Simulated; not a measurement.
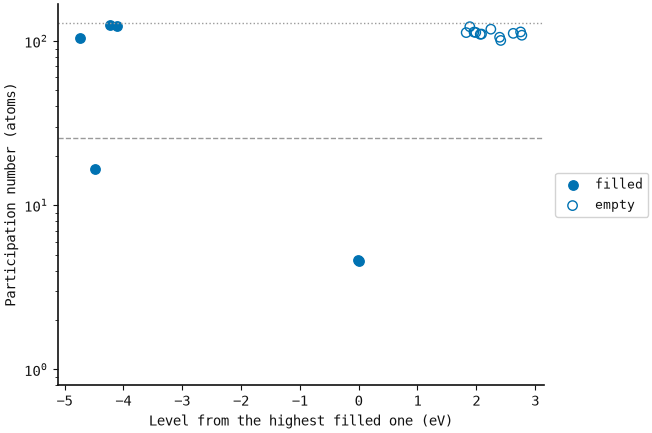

Levels near the gap of a 129-atom cell against the number of atoms over which each spreads (dotted: all atoms; dashed: a fifth of them). Host C with interstitial C.

System: C₁₂₉ (defect cell), 129 atoms in the cell, cell charge −2 e.

DFT, HSE06, PAW, plane waves, one k point, (0.25, 0.25, 0.25), 420 eV cutoff.

Which of these levels are localised (under the dashed line)?

3 of the 18 levels shown spread over less than a fifth of the cell: −4.48 eV (filled, over about 17 atoms, mostly C), −0.02 eV (filled, over about 5 atoms, mostly C) and 0.00 eV (filled, over about 5 atoms, mostly C).

How far apart are the highest filled and the lowest empty level?

The lowest empty level lies 1.83 eV above the highest filled one.

One k point in a finite cell, so levels carry errors of tenths of an eV.

The HSE06 single point behind this (129 atoms in its input) took 14 min of wall time on 7 threads of Arm Neoverse V2. The host was shared, and the program was a development build.
